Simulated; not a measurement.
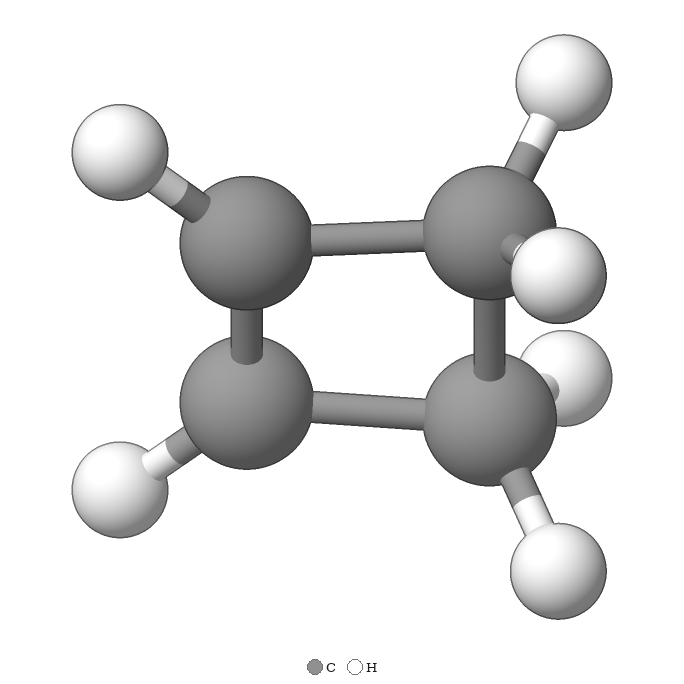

Ball-and-stick drawing of a structure. Every bond is drawn as one stick, whatever its order.

Computed geometry: PBE0-D4/def2-TZVP optimisation.

Question: Which formula does it have?

Answer: C4H6, 10 atoms: 4 carbon and 6 hydrogen.

Question: Name some functional groups or characteristic bonds that it holds.

Answer: Among them: alkene.

Question: Give the symmetry (Schoenflies symbol).

Answer: C2v.

The parts below concern this one geometry. Atoms keep their numbers from picture to picture.

### Charges

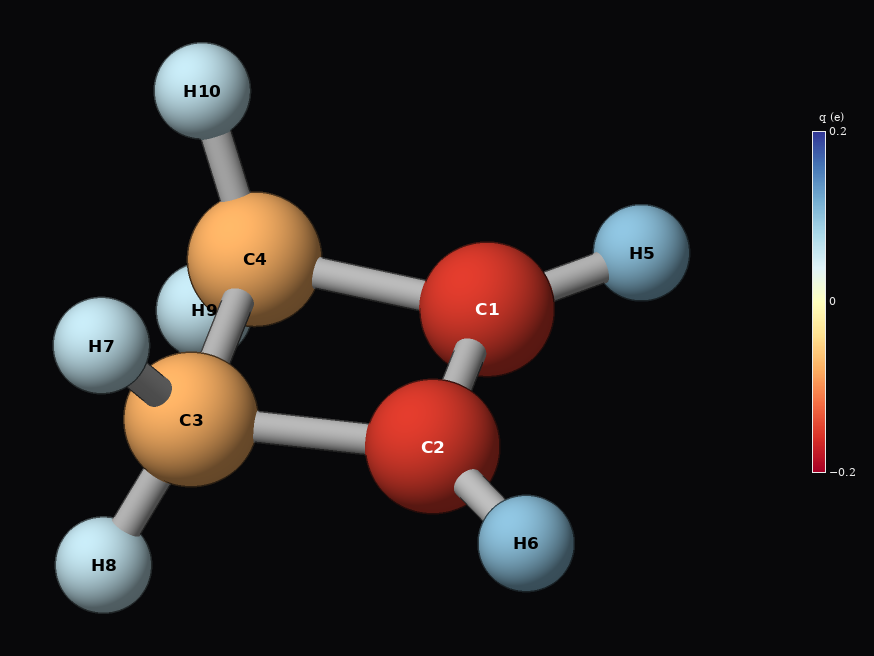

Atoms are coloured by their Mulliken charges. Level of theory: RKS PBE-D4/def2-TZVPP.

List the Mulliken charges.

| atom | value (e) |
| --- | --- |
| C1 | −0.15 |
| C2 | −0.15 |
| C3 | −0.08 |
| C4 | −0.08 |
| H5 | 0.10 |
| H6 | 0.10 |
| H7 | 0.06 |
| H8 | 0.06 |
| H9 | 0.06 |
| H10 | 0.06 |

### Levels of theory compared

Program: an electronic-structure code.

Tabulate HOMO–LUMO gap (eV) at these levels: BHLYP-D4/def2-TZVPP; HSE06-D4/def2-TZVPP; PBE-D4/def2-TZVPP; SPW92 (LDA)/def2-TZVPP; r2SCAN-D4/def2-TZVPP; r2SCAN0-D4/def2-TZVPP; ωB97M-V/def2-QZVPP; ωB97X-V/def2-TZVPP.

```
                 level  HOMO–LUMO gap (eV)
   BHLYP-D4/def2-TZVPP                9.73
   HSE06-D4/def2-TZVPP                6.86
     PBE-D4/def2-TZVPP                5.48
SPW92 (LDA)/def2-TZVPP                5.43
  r2SCAN-D4/def2-TZVPP                5.91
 r2SCAN0-D4/def2-TZVPP                7.91
    ωB97M-V/def2-QZVPP               11.63
    ωB97X-V/def2-TZVPP               12.25
```

### Vibrations

Harmonic vibrations computed with RKS PBE0-D4/def2-TZVP at a stationary point of the same level.

Question: How many vibrational modes are there, and where do they lie?

Answer: 24 modes: 320, 649, 867, 871, 917, 918, 944, 1013, 1039, 1101, 1149, 1172, 1221, 1237, 1331, 1456, 1479, 1653, 3056, 3061, 3097, 3111, 3188, 3219 cm⁻¹.

Mulliken values depend strongly on the basis set and can even reverse the polarity of a bond.

Run times: 10 timed runs behind this (inputs of 10 atoms) took 1.2 s to 1.9 min of wall time each (median 4.7 s), on 2 threads (processor not recorded). Of these: BHLYP-D4/def2-TZVPP single point, 2.7 s; HSE06-D4/def2-TZVPP single point, 2.8 s; r2SCAN0-D4/def2-TZVPP single point, 4.6 s; wB97X-V/def2-TZVPP single point, 8 s; PBE0-D4/def2-TZVP relaxation, 14 s; PBE0-D4/def2-TZVP vibrational analysis, 1.9 min. Each time covers all that its run computed. The program was a development build.
